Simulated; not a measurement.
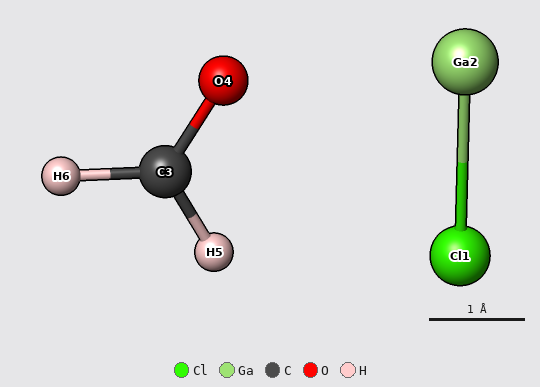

Figure 1. The input geometry (ball-and-stick view, seen at an oblique angle; atoms are numbered from 1 in the order of the input). Sticks mark near contacts. Bond lengths as drawn: Cl–Ga 2.27 Å, C–H 1.10 Å and C–O 1.20 Å.

## Single-point calculation, with input and output: CH₂ClGaO

CH₂ClGaO, multiplicity 3, set up with UHF, rpa/def2-SVP.

The geometry comes from this level: PBE0-D4/def2-TZVP.

### Input
```yaml
crystal:
  periodic: [false, false, false]
  atoms:
    - {symbol: Cl, position_ang: [-0.445451, -2.179121, 0.848271]}
    - {symbol: Ga, position_ang: [-2.195724, -0.943085, 0.091201]}
    - {symbol: C, position_ang: [0.688603, 0.760123, -0.242203]}
    - {symbol: O, position_ang: [-0.489769, 0.889657, -0.455161]}
    - {symbol: H, position_ang: [1.091532, -0.164669, 0.202665]}
    - {symbol: H, position_ang: [1.393008, 1.572996, -0.491073]}
basis:
  gaussian: {orbitals: def2-SVP}
magnetization: {spin_polarized: true, initial_magnetization: 2}
hamiltonian: {xc: {name: HF}}
correlation: {method: rpa, electrons: outside_noble_gas}
scf: {lower_state_search: full}
kpoints: {mp_grid: {grid: [2, 2, 2]}}
```

Run as:
```bash
dft run in.yaml --threads 2 --pin off --events-out ev --progress --plain --max-ram 4352MiB
```

### Log
```
Error: invalid value for `basis.gaussian`: such a run doesn't read kpoints; remove what it names
```

### What the run reported

| quantity | value |
| --- | --- |
| outcome | refused by the program |
| hardware | 2 threads of Arm Neoverse V1, 23 GiB of memory available, shared host |

### Diagnosis

This input holds a deliberate fault: key. The program refused the input: “invalid value for `basis.gaussian`: such a run doesn't read kpoints; remove what it names”

The run behind this (6 atoms in its input) lasted 0.05 s of wall time on 2 threads of Arm Neoverse V1. The machine was shared, so the time is rough. The program was a development build.
